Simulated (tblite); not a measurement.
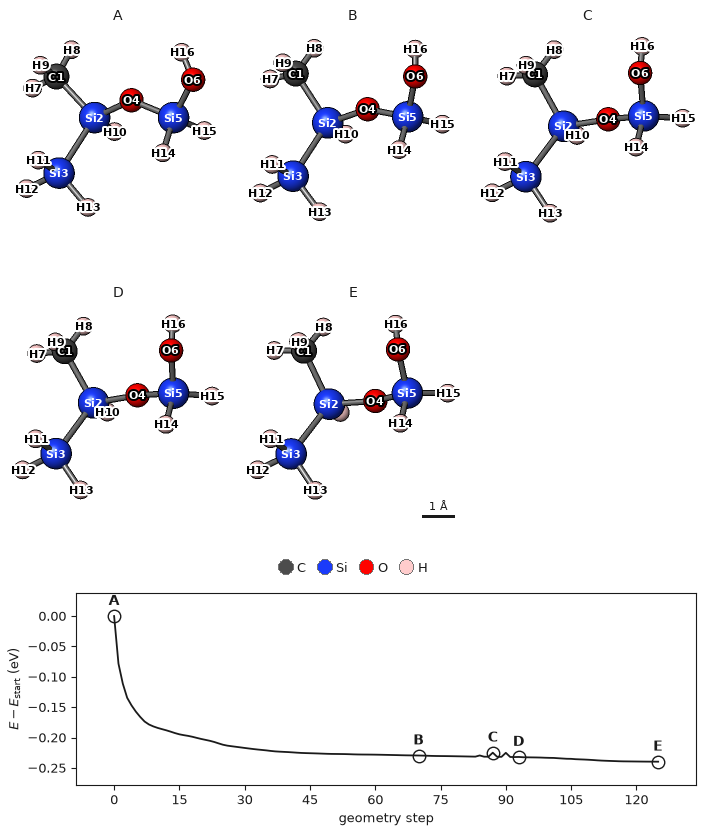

Frames of a relaxation of CH10O2Si3, marked on the history of the run. A ball-and-stick model, seen at a tilt.

These are results of GFN2-xTB geometry optimisation, gas phase (tblite 0.8.0), not measurements. 

> What happens along the run?

Over 125 geometry steps the energy falls by 0.240 eV. The largest move after the best rigid fit is that of O6, 1.03 Å. By element the largest moves are O 1.03 Å, H 0.87 Å, C 0.52 Å, Si 0.36 Å. Some distances before and after: C1–Si2 1.851 → 1.908 Å, Si2–O4 1.667 → 1.632 Å, O4–Si5 1.654 → 1.620 Å, Si3–H12 1.500 → 1.469 Å. Among the angles between lasting bonds that change: Si2–O4–Si5 139.3° → 154.2°, Si3–Si2–H10 109.2° → 117.2°, H14–Si5–H15 110.2° → 117.6°. Groups turn about O4–Si5 by about 125°, Si2–O4 by about 120°, Si5–O6 by about 40°. Cost: 1.6 s on 1 thread of Arm Neoverse N1, on a shared host. From step 0 to 70: O6 moves most (0.43 Å), energy −0.230 eV. From step 70 to 87: O4 moves most (0.44 Å), energy +0.005 eV. From step 87 to 93: O4 moves most (0.05 Å), energy −0.007 eV. From step 93 to 125: H16 moves most (0.44 Å), energy −0.008 eV.
